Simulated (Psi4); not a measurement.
# SnH2Cl (SMILES [Cl][SnH2]) at UHF/def2-TZVPD (core potential, sweep point 8)

Aim: the vertical ionisation energy of SnH2Cl at UHF/def2-TZVPD (core potential, sweep point 8), from 2 runs. 

The results are computed with Psi4 1.11.

2 further runs of the same task are left out: 2 set aside as unsound or not needed.

## Step 1: Starting point

The species is SnH2Cl (4 atoms), meant as a doublet with charge 0. SMILES: `[Cl][SnH2]`. Geometry: relaxed at PBE0-D4/def2-TZVP.

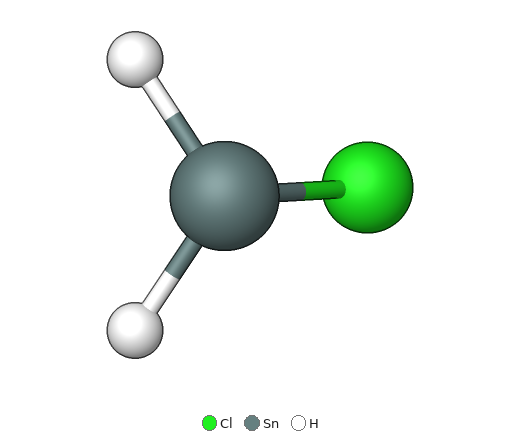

Viewed from a chosen angle; chlorine green, tin teal, hydrogen white.

## Step 2: The energy at UHF/def2-TZVPD (core potential, sweep point 8)

input.dat reads:

```
memory 1.6 GB

molecule molecule1 {
  0 2
  Cl    -1.882600     0.398400    -0.585000
  Sn     0.380000    -0.179600    -0.397100
  H      0.412500    -1.500000     0.709600
  H      1.145500     1.221000     0.252100
  symmetry c1
}

set reference uhf
set puream true
set scf_type pk
set maxiter 150

energy('hf/def2-TZVPD')
```

Started as:

```
$ psi4 -i input.dat -o output.dat -n 1
```

output.dat:

```text
[...]
    !!!  WARNING: ECP capability is in beta. Please check occupations closely.  !!!
[...]
  Running in c1 symmetry.
[...]
  Nuclear repulsion =  103.714349025972211
[...]
  Multiplicity = 2
[...]
  Nalpha       = 21
  Nbeta        = 20
[...]
    Number of basis functions: 120
[...]
   @UHF iter   1:  -673.96960176305777   -1.46880e+00   3.55741e-03 DIIS/ADIIS
[...]
   @UHF iter   9:  -674.04161558784972   -1.19812e-07   5.70330e-07 DIIS
[...]
   @S^2 Observed:                7.562164412E-01
[...]
    Orbital Energies [Eh]
    ---------------------
    Alpha Occupied:
       1A   -104.810141     2A    -10.538715     3A     -8.006407
       4A     -8.004325     5A     -8.004101     6A     -5.898262
       7A     -4.090117     8A     -4.086028     9A     -4.082227
      10A     -1.359681    11A     -1.354685    12A     -1.353295
      13A     -1.349329    14A     -1.348102    15A     -1.061476
      16A     -0.679695    17A     -0.496365    18A     -0.490710
      19A     -0.462012    20A     -0.438560    21A     -0.341793
    Alpha Virtual:
      22A      0.049080    23A      0.052502    24A      0.082130
      25A      0.088187    26A      0.098395    27A      0.101818
[...]
  @UHF Final Energy:  -674.04161558784972
   => Energetics <=
    Nuclear Repulsion Energy =            103.7143490259722114
    One-Electron Energy =               -1219.4876007422969906
    Two-Electron Energy =                 441.7316361284749178
    Total Energy =                       -674.0416155878497193
  UHF NO Occupations:
  HONO-2 :   19  A 1.9993244
  HONO-1 :   20  A 1.9983024
[...]
 Multipole Moments:
 ------------------------------------------------------------------------------------
     Multipole            Electronic (a.u.)      Nuclear  (a.u.)        Total (a.u.)
 ------------------------------------------------------------------------------------
 L = 1.  Multiply by 2.5417464519 to convert [e a0] to [Debye]
 Dipole X            :         33.5418845          -32.5021706            1.0397139
 Dipole Y            :         -8.9862374            8.6983584           -0.2878790
 Dipole Z            :          0.3008998           -0.3471962           -0.0462964
 Magnitude           :                                                    1.0798253
[...]
```

Wall time 7.5 s (1 thread of Intel Xeon Platinum 8259CL at 2.50GHz (Skylake/Cascade Lake), shared host); peak memory 0.6 GiB.

## Step 3: The singlet cation at the same level

job.dat reads:

```
memory 1600 mb

molecule m {
  1 1
  Cl    -1.882600     0.398400    -0.585000
  Sn     0.380000    -0.179600    -0.397100
  H      0.412500    -1.500000     0.709600
  H      1.145500     1.221000     0.252100
  symmetry c1
}

set basis def2-TZVPD
set reference rhf
set puream true
set scf_type pk

energy('scf')
```

Started as:

```
$ psi4 -i job.dat -o job.out -n 1
```

job.out:

```text
[...]
    !!!  WARNING: ECP capability is in beta. Please check occupations closely.  !!!
[...]
  Running in c1 symmetry.
[...]
  Nuclear repulsion =  103.714349025972211
[...]
  Multiplicity = 1
[...]
  Nalpha       = 20
  Nbeta        = 20
[...]
    Number of basis functions: 120
[...]
   @RHF iter   1:  -673.68031205036971   -1.17951e+00   3.07973e-03 DIIS/ADIIS
[...]
   @RHF iter   8:  -673.72626731210221   -1.54334e-07   7.94933e-07 DIIS
[...]
    Orbital Energies [Eh]
    ---------------------
    Doubly Occupied:
       1A   -105.034379     2A    -10.760414     3A     -8.226755
       4A     -8.225632     5A     -8.225414     6A     -6.173466
       7A     -4.368814     8A     -4.359997     9A     -4.357147
      10A     -1.634638    11A     -1.633193    12A     -1.629807
      13A     -1.620356    14A     -1.619991    15A     -1.268622
      16A     -0.890732    17A     -0.711283    18A     -0.691537
      19A     -0.658318    20A     -0.645022
[...]
  @RHF Final Energy:  -673.72626731210221
   => Energetics <=
    Nuclear Repulsion Energy =            103.7143490259722114
    One-Electron Energy =               -1209.4102466444712718
    Two-Electron Energy =                 431.9696303063967662
    Total Energy =                       -673.7262673121022090
[...]
 Multipole Moments:
 ------------------------------------------------------------------------------------
     Multipole            Electronic (a.u.)      Nuclear  (a.u.)        Total (a.u.)
 ------------------------------------------------------------------------------------
 L = 1.  Multiply by 2.5417464519 to convert [e a0] to [Debye]
 Dipole X            :         34.0464433          -32.5021706            1.5442728
 Dipole Y            :         -9.1611196            8.6983584           -0.4627612
 Dipole Z            :          0.0694732           -0.3471962           -0.2777231
 Magnitude           :                                                    1.6358656
[...]
```

Wall time 6.3 s (1 thread of Intel Xeon Platinum 8259CL at 2.50GHz (Skylake/Cascade Lake), shared host); peak memory 0.59 GiB.

## Step 4: What came out

Level: UHF/def2-TZVPD (core potential, sweep point 8).

| quantity | value |
| --- | --- |
| doublet SnH2Cl: total energy | -674.04162 Eh |
| doublet SnH2Cl: dipole moment | 2.74 D |
| doublet SnH2Cl: HOMO energy (highest over α and β) | -9.30 eV |
| doublet SnH2Cl: LUMO energy (lowest over α and β) | -0.22 eV |
| doublet SnH2Cl: ⟨S²⟩ | 0.756 |
| singlet cation: total energy | -673.72627 Eh |
| singlet cation: HOMO energy | -17.55 eV |
| singlet cation: LUMO energy | -7.83 eV |
| singlet cation: HOMO–LUMO gap | 9.72 eV |
| vertical ionisation energy (to the singlet cation) | 8.581 eV |

Removing an electron at fixed nuclei costs 8.58 eV (198 kcal/mol). Only the singlet of the ionised species was computed; a triplet could lie lower.
